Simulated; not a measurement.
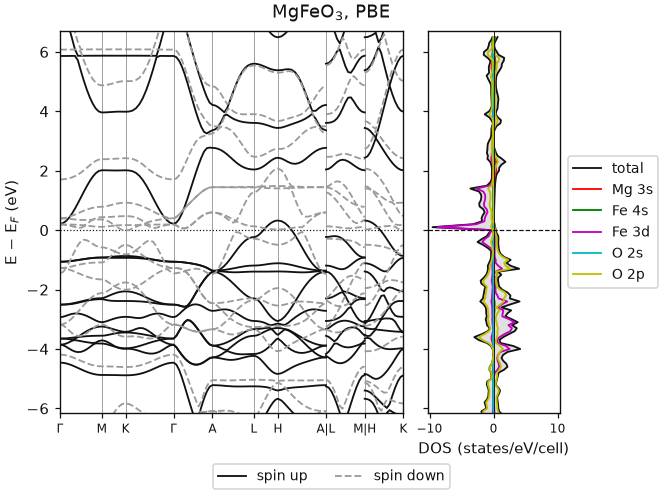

Band structure and density of states. Energies are counted from the Fermi level. The partial curves are projected on Löwdin-orthogonalised atomic shells. Spin-down states are drawn negative.

Question: What lattice type does the k path imply?

Answer: A hexagonal (primitive) lattice: the path Γ–M–K–Γ–A–L–H–A|L–M|H–K runs through the special points of its Brillouin zone.

System: MgFeO₃, space group P3m1, 5 atoms in the cell.

```yaml
crystal:
  lattice:
    - [4.04627, 0.00000, 0.00000]
    - [-2.02314, 3.50417, 0.00000]
    - [0.00000, 0.00000, 3.76101]
  atoms:
    - { symbol: Mg, position: [0.00000, 0.00000, 0.05271] }
    - { symbol: Fe, position: [0.33333, 0.66667, 0.55270] }
    - { symbol: O, position: [0.66667, 0.33333, 0.85963] }
    - { symbol: O, position: [0.66667, 0.33333, 0.24503] }
    - { symbol: O, position: [0.33333, 0.66667, 0.05266] }
```

Computed with an electronic-structure code: DFT PBE, scalar-relativistic, plane waves, PAW, spin-polarised, 12×12×10 k mesh, 420 eV cutoff.

Question: Metal, semiconductor or insulator?

Answer: A metal: bands cross the Fermi level along this path.

Question: What do the unequal spin channels mean for the moment?

Answer: The two spin channels differ: the cell has a net moment of 3.9 μB, with spin up in the majority.

The structure is an invented one, so it need not be a known or stable phase.

The PBE single point behind this (5 atoms in its input) took 2.2 min (wall time) on one thread of Intel Xeon 6975P-C (Granite Rapids), with a peak memory of 1.3 GiB. Launch command: `dft run input.yaml --threads 1 --pin off --max-ram 2560MiB --backend cpu --events-out ev --progress --plain --runs-dir out`. The host was shared with other jobs. The program was a development build.
